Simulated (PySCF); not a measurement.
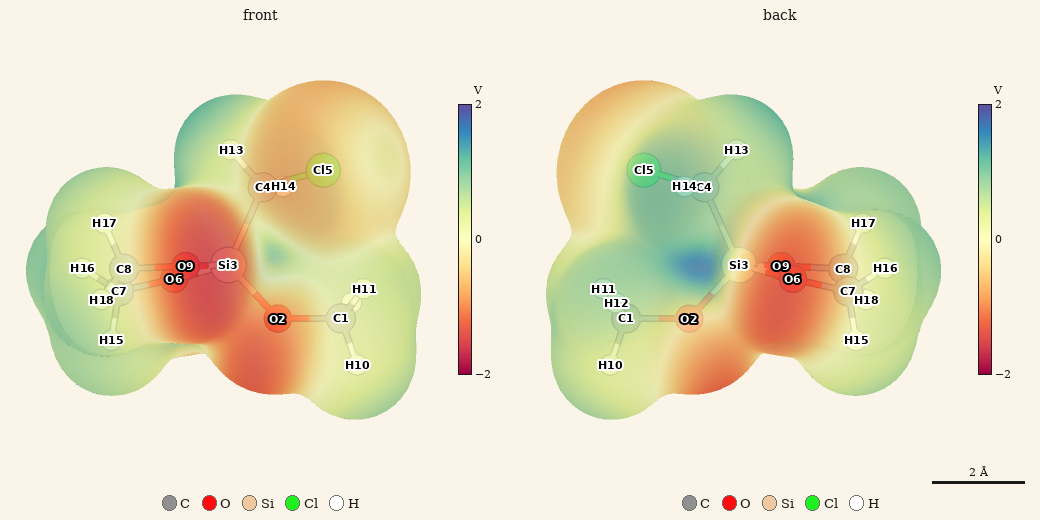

*C4H9ClO3Si (SMILES CO[Si]1(CCl)OCCO1). The electrostatic potential painted on the density surface at 0.002 e/bohr³, seen from the front and from behind; the colour scale runs from red (negative) to blue (positive).*

Geometry: GFN2-xTB.

These are results of PBE0/pcSseg-1, SCF density, gas phase, non-relativistic in PySCF 2.14.0, not measurements.

Input

```
{"job": {"kind": "nmr", "xc": "PBE0", "basis": "pcSseg-1"}, "charge": 0, "multiplicity": 1}
C      2.653957    -0.763410     0.616389
O      1.255343    -0.835992     0.704882
Si     0.106859     0.028422    -0.013560
C      0.785328     1.445932    -1.102512
Cl     1.930657     2.445014    -0.173781
O     -0.912212    -0.876470    -0.927336
C     -2.174568    -0.974606    -0.328726
C     -2.279853     0.133186     0.739043
O     -0.981175     0.499729     1.109854
H      3.060797    -1.569117     1.226414
H      3.011403     0.196305     0.990023
H      2.983449    -0.885499    -0.416356
H      0.018654     2.125736    -1.468453
H      1.340640     1.064781    -1.956598
H     -2.263119    -1.962617     0.132245
H     -2.941464    -0.863727    -1.098030
H     -2.790500     1.010229     0.328314
H     -2.812956    -0.211579     1.626530
```

Command:

```sh
OMP_NUM_THREADS=1 python probes_run.py task.json out
```

### Describe the electrostatic potential map.

The most negative region (about −1.6 V, or −37 kcal/mol for a unit charge) lies over O9, the most positive (about +1.4 V, or +32 kcal/mol for a unit charge) over Si3. Cl5 shows a σ-hole: about +0.2 V at the tip opposite its bond, against about −0.5 V, or −12 kcal/mol for a unit charge on its flanks. O9 is a likely acceptor of a hydrogen bond.

### How polar is the molecule by this calculation?

Its dipole moment is 1.78 D.

Timing: the PBE0/pcSseg-1 NMR shielding run behind this (18 atoms in its input) took 74 s on one thread of Intel Xeon at 2.7 GHz, with a peak memory of 0.92 GiB. The host was shared, so the time is rough.
